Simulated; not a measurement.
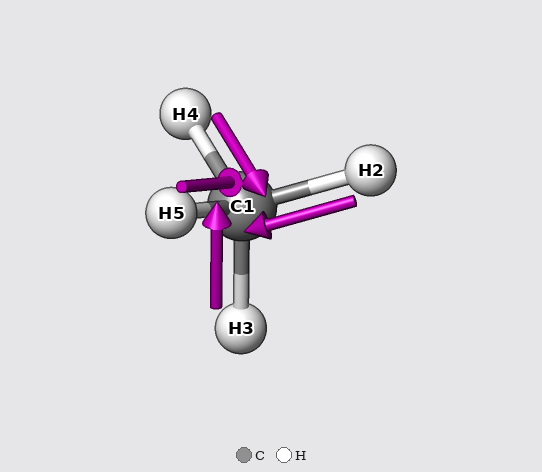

The arrows show one normal mode. Harmonic vibrations computed with RKS PBE0-D4/def2-TZVP at a stationary point of the same level.

Q: What kind of motion is it?

A: Mostly in-phase stretching of 4 C–H bonds.

Q: At what wavenumber does it lie?

A: 3047 cm⁻¹; it is mode 6 of 9 counted from the lowest.

Run time: the PBE0-D4/def2-TZVP vibrational analysis behind this (5 atoms in its input) needed 1.4 s of wall time on 4 threads of Arm Neoverse V1. The host was shared with other jobs. The program was a development build.
